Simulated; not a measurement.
# Electron transmission: CN in line between two Zr chains

The transmission of CN in line between two Zr chains, at zero bias (PBE). The grey steps count the channels that the perfect lead has open at each energy, the most that could pass. The atoms stand where they were built, without relaxation. Both spins are treated alike.

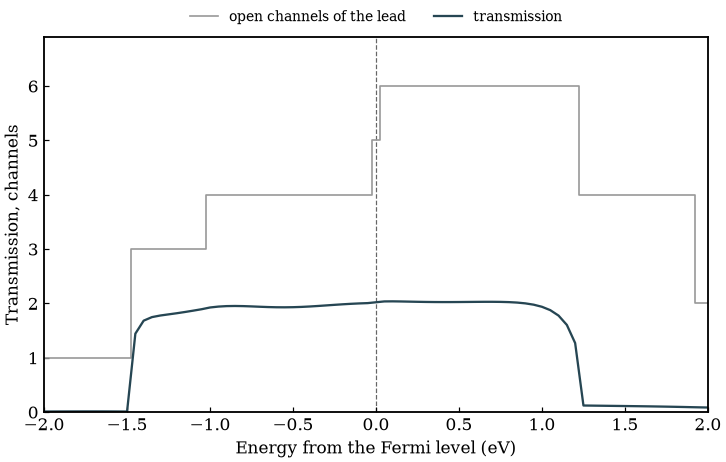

At the Fermi level the lead offers five channels for each spin, of which 2.02 get through. That makes a conductance of 2.02 G₀ (G₀ = 2e²/h). The leads are straight, evenly spaced chains, which a free chain of such atoms needn't be.

Unless a measurement is named, the values are calculated.

Run time: 6.9 min on 2 threads of Arm Neoverse V2, shared host (SCF and transmission, PBE, Zr10CN, 12 atoms, k-mesh 1×1×3, cutoff 420 eV).
